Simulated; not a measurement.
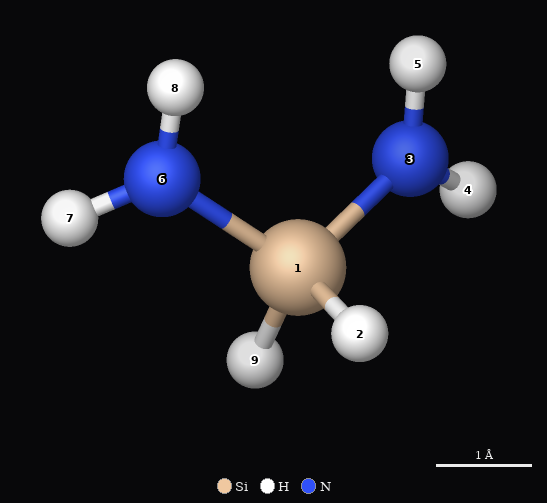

This is the input geometry for a relaxation of SiN$_{2}$H$_{6}$. The picture is a ball-and-stick view, seen at a tilt.

The run prepares the start of a later molecular dynamics calculation, from a guessed geometry.

All numbers below come from RKS PBE0-D4/6-31G.

The input:
```yaml
crystal:
  periodic: [false, false, false]
  atoms:
    - { symbol: Si, position_ang: [0.0, 0.0, 0.0] }
    - { symbol: H, position_ang: [0.0, 0.0, 1.46] }
    - { symbol: "N", position_ang: [1.7163, 0.0, -0.6061] }
    - { symbol: H, position_ang: [2.2145, -0.918, -0.7868] }
    - { symbol: H, position_ang: [2.2175, 0.918, -0.7783] }
    - { symbol: "N", position_ang: [-0.8572, 1.4851, -0.6061] }
    - { symbol: H, position_ang: [-1.8773, 1.43, -0.8888] }
    - { symbol: H, position_ang: [-0.3367, 2.4058, -0.6766] }
    - { symbol: H, position_ang: [-0.6877, -1.1914, -0.4862] }
basis:
  gaussian: { orbitals: "6-31G" }
hamiltonian:
  xc: pbe0
  dispersion: d4
relax:
  f_tol: 0.02
  max_steps: 40
```

Launched with:
```bash
dft run input.yaml --threads 1 --pin off --max-ram 2048MiB --backend cpu --events-out ev --progress --plain --runs-dir out
```

Q: What does the optimiser find from here?

A: After 11 accepted moves (14 points after the start) the energy has fallen by 15.9 kcal/mol. Largest force component: 2.2 eV/Å at the start, 0.015 eV/Å at the end. The line search rejected the trial steps at points 9, 11, 13 of the run, counted from 0. The forces were under the threshold at step 8 (counted from 0), but the run went on from there. The atom that moves furthest after the best rigid fit is H5 (0.79 Å). Largest moves by element: H 0.79 Å, Si 0.15 Å, N 0.11 Å. Near-neighbour distances that change, for instance: Si1–N3 1.820 → 1.761 Å, N3–H4 1.060 → 1.007 Å, Si1–H2 1.460 → 1.503 Å. Among the angles between lasting bonds that change: N3–Si1–N6 109.5° → 120.9°, H4–N3–H5 120.0° → 114.1°, H2–Si1–H9 109.5° → 115.0°. Among other motions, groups turn about Si1–N3 by about 60°, Si1–N6 by about 55°. Cost: 14 s on 1 thread of AMD EPYC 9R45 96-Core Processor (Zen 5), with other jobs on the host, peak memory 0.12 GiB.

History of the run:

```tsv
step	E − E(0), kcal/mol	largest force component, eV/Å	note
0	0.00	2.2064	
1	-9.07	0.9876	
2	-10.99	0.3212	
3	-12.41	0.3216	
4	-13.07	1.0222	
5	-15.52	0.1709	
6	-15.72	0.1566	
7	-15.85	0.0610	
8	-15.87	0.0126	
9	-15.87	0.1342	rejected
10	-15.88	0.0155	
11	-15.88	0.0777	rejected
12	-15.89	0.0198	
13	-15.89	0.0549	rejected
14	-15.89	0.0148
```

Final geometry:

```xyz
9

Si    0.0774    0.1327    0.0148
H     0.2443    0.4384    1.4765
N     1.7069   -0.1078   -0.6077
H     1.9016   -0.6768   -1.4160
H     2.5052    0.3989   -0.2601
N    -0.9485    1.4198   -0.6108
H    -1.5151    1.3141   -1.4370
H    -0.9320    2.3568   -0.2410
H    -0.6505   -1.1466   -0.2875
```

The end point in the same view:

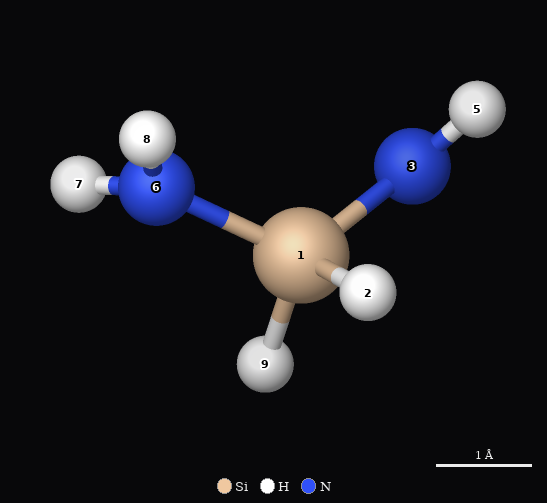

Limits of the set-up: the basis has no polarisation functions, which atoms past neon need.
